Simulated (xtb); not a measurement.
## Geometry relaxation, with input and output: CH₃ClFNOSi (part 1 of 3)

CH₃ClFNOSi, computed with GFN2-xTB, ALPB solvent toluene (xtb 6.7.1 later snapshot).

The geometry was optimised with GFN2-xTB.

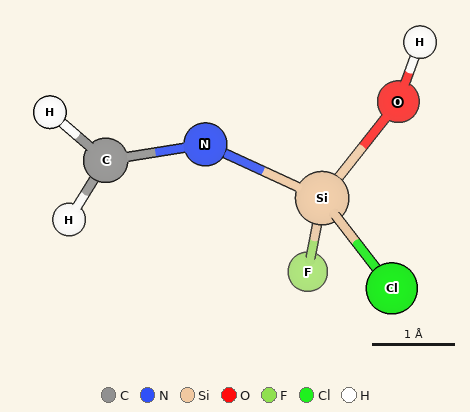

*The input geometry (ball-and-stick view, seen at a tilt).*

Bond lengths as drawn: Cl–Si 2.00 Å, C–H 1.09 Å, C–N 1.25 Å, F–Si 1.60 Å, H–O 0.95 Å, N–Si 1.71 Å and O–Si 1.61 Å.

**The input (start.xyz)**
```
9

C      0.99924000    -1.50563000    -0.35058100
N      0.63442000    -0.45516800     0.21762200
Si    -0.49295700     0.79884300    -0.09437700
O     -1.41607900     1.02990400     1.20330700
F     -1.59282400     0.50037600    -1.22422900
Cl     0.54907700     2.41429100    -0.63765300
H      1.78538000    -2.10099700     0.10657900
H      0.58158400    -1.88580700    -1.28521400
H     -1.04785200     1.20417600     2.06455500
```

**File xcontrol**
```
$gbsa
   gbsagrid=extreme
$end
```

Run on 1 thread of Arm Neoverse V1, 24 GiB of memory available, shared host.

Launch command:
```bash
xtb start.xyz --gfn 2 --input xcontrol --alpb toluene -o | tee start.out
```

**What the program printed**
```
* xtb version 6.7.1
   ID    Z sym.   atoms
    1    6 C      1
    2    7 N      2
    3   14 Si     3
    4    8 O      4
    5    9 F      5
    6   17 Cl     6
    7    1 H      7-9

           -------------------------------------------------
          |                Calculation Setup                |
           -------------------------------------------------

          program call               : xtb start.xyz --gfn 2 --input xcontrol --alpb toluene -o
          coordinate file            : start.xyz
          omp threads                :                     1

           -------------------------------------------------
          |                 G F N 2 - x T B                 |
           -------------------------------------------------

      * Hamiltonian:
        H0-scaling (s, p, d)           1.850000    2.230000    2.230000
        zeta-weighting                 0.500000
      * Dispersion:
        s8                             2.700000
        a1                             0.520000
        a2                             5.000000
        s9                             5.000000
      * Repulsion:
        kExp                           1.500000    1.000000
        rExp                           1.000000
      * Coulomb:
        alpha                          2.000000
        third order                    shell-resolved
        anisotropic                    true
        a3                             3.000000
        a5                             4.000000
        cn-shift                       1.200000
        cn-exp                         4.000000
        max-rad                        5.000000

      * Solvation model:               ALPB
        Solvent                        toluene
        Parameter file                 internal GFN2-xTB/ALPB
        Dielectric constant                7.0000E+00
        Reference state                gsolv [1 M gas/solution]
        Free energy shift                  2.2081E-03 Eh       1.3856E+00 kcal/mol
        Temperature                        2.9815E+02 K
        Density                            8.6700E-01 kg/L
        Solvent mass                       7.8110E+01 g/mol
        Interaction kernel             P16
        Born radius scaling (c1)           1.7172E+00
        Born radii integrator          GBOBC
        Born offset                        0.0000E+00 a0       0.0000E+00 AA
        H-bond correction              false
        Ion screening                  false
        Surface tension                    1.0000E-05 Eh       1.5569E+01 dyn/cm
        Grid points                              5810 per atom

          ...................................................
          :                      SETUP                      :
          :.................................................:
          :  # basis functions                  39          :
          :  # atomic orbitals                  37          :
          :  # shells                           17          :
          :  # electrons                        36          :
          :  max. iterations                   250          :
          :  Hamiltonian                  GFN2-xTB          :
          :  restarted?                      false          :
          :  GBSA solvation                   true          :
          :  PC potential                    false          :
          :  electronic temp.          300.0000000     K    :
          :  accuracy                    1.0000000          :
          :  -> integral cutoff          0.2500000E+02      :
          :  -> integral neglect         0.1000000E-07      :
          :  -> SCF convergence          0.1000000E-05 Eh   :
          :  -> wf. convergence          0.1000000E-03 e    :
          :  Broyden damping             0.4000000          :
          :  net charge                          0          :
          :  unpaired electrons                  0          :
          ...................................................

 iter      E             dE          RMSdq      gap      omega  full diag
   1    -21.9156583 -0.219157E+02  0.681E+00    3.30       0.0  T
   2    -21.9517702 -0.361119E-01  0.388E+00    3.19       1.0  T
   3    -21.9450998  0.667044E-02  0.138E+00    2.67       1.0  T
   4    -21.9566715 -0.115717E-01  0.788E-01    2.93       1.0  T
   5    -21.9591644 -0.249286E-02  0.268E-01    2.82       1.0  T
   6    -21.9592397 -0.753176E-04  0.882E-02    2.82       1.0  T
   7    -21.9592475 -0.777283E-05  0.526E-02    2.81       1.0  T
   8    -21.9592507 -0.328769E-05  0.316E-02    2.81       1.1  T
   9    -21.9592559 -0.512189E-05  0.175E-02    2.81       1.9  T
  10    -21.9592567 -0.840019E-06  0.704E-03    2.81       4.7  T
  11    -21.9592567 -0.162359E-07  0.519E-03    2.81       6.4  T
  12    -21.9592569 -0.151547E-06  0.159E-03    2.81      21.0  T
  13    -21.9592569  0.149932E-07  0.173E-03    2.81      19.3  T
  14    -21.9592569 -0.212197E-07  0.601E-04    2.81      55.5  T
  15    -21.9592569 -0.203953E-08  0.174E-04    2.81     191.5  T

   *** convergence criteria satisfied after 15 iterations ***

         #    Occupation            Energy/Eh            Energy/eV
      -------------------------------------------------------------
         1        2.0000           -1.0611589             -28.8756
       ...           ...                  ...                  ...
        12        2.0000           -0.5113070             -13.9134
        13        2.0000           -0.5078081             -13.8182
        14        2.0000           -0.4928712             -13.4117
        15        2.0000           -0.4682591             -12.7420
        16        2.0000           -0.4445498             -12.0968
        17        2.0000           -0.4435704             -12.0702
        18        2.0000           -0.3956648             -10.7666 (HOMO)
        19                         -0.2923158              -7.9543 (LUMO)
        20                         -0.1359157              -3.6985
        21                         -0.1167435              -3.1768
        22                         -0.1101006              -2.9960
        23                         -0.0219388              -0.5970
       ...                                ...                  ...
        37                          0.9019792              24.5441
      -------------------------------------------------------------
                  HL-Gap            0.1033490 Eh            2.8123 eV
             Fermi-level           -0.3439903 Eh           -9.3605 eV

 SCC (total)                   0 d,  0 h,  0 min,  0.009 sec
 SCC setup                      ...        0 min,  0.001 sec ( 14.180%)
 Dispersion                     ...        0 min,  0.000 sec (  0.386%)
 classical contributions        ...        0 min,  0.000 sec (  0.088%)
 integral evaluation            ...        0 min,  0.001 sec ( 10.509%)
 iterations                     ...        0 min,  0.005 sec ( 55.084%)
 molecular gradient             ...        0 min,  0.002 sec ( 18.797%)
 printout                       ...        0 min,  0.000 sec (  0.784%)

         :::::::::::::::::::::::::::::::::::::::::::::::::::::
         ::                     SUMMARY                     ::
         :::::::::::::::::::::::::::::::::::::::::::::::::::::
         :: total energy             -21.806034255680 Eh    ::
         :: w/o Gsasa/hb/shift       -21.801607346015 Eh    ::
         :: gradient norm              0.008721261557 Eh/a0 ::
         :: HOMO-LUMO gap              2.812270641263 eV    ::
         ::.................................................::
         :: SCC energy               -21.959248052333 Eh    ::
         :: -> isotropic ES            0.066322054212 Eh    ::
         :: -> anisotropic ES         -0.001250037742 Eh    ::
         :: -> anisotropic XC          0.007236211457 Eh    ::
         :: -> dispersion             -0.006433128094 Eh    ::
         :: -> Gsolv                  -0.007277460713 Eh    ::
         ::    -> Gelec               -0.002850551048 Eh    ::
         ::    -> Gsasa               -0.006635052803 Eh    ::
         ::    -> Ghb                  0.000000000000 Eh    ::
         ::    -> Gshift               0.002208143139 Eh    ::
         :: repulsion energy           0.153213796653 Eh    ::
         :: add. restraining           0.000000000000 Eh    ::
         :: total charge               0.000000000000 e     ::
         :::::::::::::::::::::::::::::::::::::::::::::::::::::

      -----------------------------------------------------------
     |                   =====================                   |
     |                        A N C O P T                        |
     |                   =====================                   |
     |               Approximate Normal Coordinate               |
     |                Rational Function Optimizer                |
      -----------------------------------------------------------

          ...................................................
          :                      SETUP                      :
          :.................................................:
          :   optimization level            normal          :
          :   max. optcycles                   200          :
          :   ANC micro-cycles                  20          :
          :   degrees of freedom                21          :
          :.................................................:
          :   RF solver                   davidson          :
          :   write xtbopt.log                true          :
          :   linear?                        false          :
          :   energy convergence         0.5000000E-05 Eh   :
          :   grad. convergence          0.1000000E-02 Eh/α :
          :   maximum RF displ.          1.0000000          :
          :   Hlow (freq-cutoff)         0.1000000E-01      :
          :   Hmax (freq-cutoff)         5.0000000          :
          :   S6 in model hess.         20.0000000          :
          ...................................................

generating ANC from exact Hessian ...
Using Lindh-Hessian (1995)
 Shifting diagonal of input Hessian by    3.6279560966406893E-003
 Lowest  eigenvalues of input Hessian
    0.000000    0.000000    0.000000    0.000000    0.000000    0.000000
    0.010000    0.013175    0.022365    0.025743    0.032599    0.046846
    0.090453    0.113610    0.135912    0.187633    0.213045    0.242917
 Highest eigenvalues
    0.949229    1.225151    1.351343    1.778633    1.938254    2.234659

........................................................................
.............................. CYCLE    1 ..............................
........................................................................

 iter      E             dE          RMSdq      gap      omega  full diag
   1    -21.9592569 -0.219593E+02  0.169E-04    2.81       0.0  T
   2    -21.9592569 -0.131372E-09  0.815E-05    2.81     409.0  T
   3    -21.9592569 -0.647837E-10  0.367E-05    2.81     908.8  T
     SCC iter.                  ...        0 min,  0.001 sec
     gradient                   ...        0 min,  0.002 sec
 * total energy  :   -21.8060343 Eh     change       -0.1317026E-09 Eh
   gradient norm :     0.0087205 Eh/α   predicted     0.0000000E+00 (-100.00%)
   displ. norm   :     0.0324232 α      lambda       -0.8518712E-04
   maximum displ.:     0.0198757 α      in ANC's #5, #2, #6, ...

........................................................................
.............................. CYCLE    2 ..............................
........................................................................

 iter      E             dE          RMSdq      gap      omega  full diag
   1    -21.9580934 -0.219581E+02  0.817E-02    2.80       0.0  T
   2    -21.9580948 -0.140291E-05  0.492E-02    2.80       1.0  T
   3    -21.9580941  0.732841E-06  0.192E-02    2.80       1.7  T
   4    -21.9580953 -0.126429E-05  0.101E-02    2.80       3.3  T
   5    -21.9580955 -0.216170E-06  0.651E-03    2.80       5.1  T
   6    -21.9580956 -0.456285E-07  0.456E-03    2.80       7.3  T
   7    -21.9580956 -0.510468E-07  0.295E-03    2.80      11.3  T
   8    -21.9580957 -0.323282E-07  0.118E-03    2.80      28.3  T
   9    -21.9580957 -0.174019E-08  0.523E-04    2.80      63.7  T
  10    -21.9580957 -0.506187E-09  0.201E-04    2.80     165.6  T
     SCC iter.                  ...        0 min,  0.003 sec
     gradient                   ...        0 min,  0.002 sec
 * total energy  :   -21.8060935 Eh     change       -0.5922525E-04 Eh
   gradient norm :     0.0045192 Eh/α   predicted    -0.4264038E-04 ( -28.00%)
   displ. norm   :     0.0281099 α      lambda       -0.3885035E-04
   maximum displ.:     0.0171756 α      in ANC's #5, #6, #4, ...

........................................................................
.............................. CYCLE    3 ..............................
........................................................................

 iter      E             dE          RMSdq      gap      omega  full diag
   1    -21.9576072 -0.219576E+02  0.705E-02    2.79       0.0  T
   2    -21.9576085 -0.127059E-05  0.411E-02    2.79       1.0  T
   3    -21.9576082  0.268980E-06  0.155E-02    2.79       2.1  T
   4    -21.9576085 -0.330733E-06  0.825E-03    2.79       4.0  T
   5    -21.9576088 -0.308929E-06  0.433E-03    2.79       7.7  T
   6    -21.9576089 -0.101805E-07  0.287E-03    2.79      11.6  T
   7    -21.9576089 -0.213877E-07  0.150E-03    2.79      22.2  T
   8    -21.9576089 -0.760552E-08  0.648E-04    2.79      51.4  T
   9    -21.9576089 -0.842380E-09  0.404E-04    2.79      82.5  T
     SCC iter.                  ...        0 min,  0.003 sec
     gradient                   ...        0 min,  0.002 sec
 * total energy  :   -21.8061160 Eh     change       -0.2251575E-04 Eh
   gradient norm :     0.0016549 Eh/α   predicted    -0.1943847E-04 ( -13.67%)
   displ. norm   :     0.0353389 α      lambda       -0.1497224E-04
   maximum displ.:     0.0225871 α      in ANC's #3, #6, #4, ...

........................................................................
.............................. CYCLE    4 ..............................
........................................................................

 iter      E             dE          RMSdq      gap      omega  full diag
   1    -21.9576152 -0.219576E+02  0.717E-02    2.79       0.0  T
   2    -21.9576161 -0.945563E-06  0.451E-02    2.79       1.0  T
   3    -21.9576159  0.205507E-06  0.150E-02    2.79       2.2  T
   4    -21.9576159 -0.302069E-07  0.710E-03    2.79       4.7  T
   5    -21.9576163 -0.388960E-06  0.266E-03    2.79      12.6  T
   6    -21.9576163 -0.448497E-08  0.164E-03    2.79      20.3  T
   7    -21.9576163 -0.747431E-08  0.834E-04    2.79      40.0  T
   8    -21.9576163 -0.129720E-08  0.530E-04    2.79      62.9  T
     SCC iter.                  ...        0 min,  0.003 sec
     gradient                   ...        0 min,  0.002 sec
 * total energy  :   -21.8061093 Eh     change        0.6686333E-05 Eh
   gradient norm :     0.0026915 Eh/α   predicted    -0.7491401E-05 (-212.04%)
   displ. norm   :     0.0172896 α      lambda       -0.2300787E-04
   maximum displ.:     0.0129892 α      in ANC's #2, #4, #6, ...

........................................................................
.............................. CYCLE    5 ..............................
........................................................................

 iter      E             dE          RMSdq      gap      omega  full diag
   1    -21.9578360 -0.219578E+02  0.318E-02    2.79       0.0  T
   2    -21.9578360 -0.337009E-07  0.190E-02    2.79       1.8  T
   3    -21.9578360 -0.983970E-08  0.156E-03    2.79      21.4  T
   4    -21.9578360 -0.194048E-08  0.112E-03    2.79      29.8  T
   5    -21.9578360 -0.184001E-08  0.850E-04    2.79      39.2  T
   6    -21.9578360 -0.862581E-09  0.378E-04    2.79      88.3  T
     SCC iter.                  ...        0 min,  0.002 sec
     gradient                   ...        0 min,  0.002 sec
 * total energy  :   -21.8061249 Eh     change       -0.1557564E-04 Eh
   gradient norm :     0.0015883 Eh/α   predicted    -0.1150658E-04 ( -26.12%)
   displ. norm   :     0.0220225 α      lambda       -0.7804738E-05
   maximum displ.:     0.0111728 α      in ANC's #2, #1, #4, ...

........................................................................
.............................. CYCLE    6 ..............................
........................................................................
```

Time and hardware: the xtb run behind this (9 atoms in its input) took 0.07 s on one thread of Arm Neoverse V1. The machine was shared with other jobs, which can slow a run.
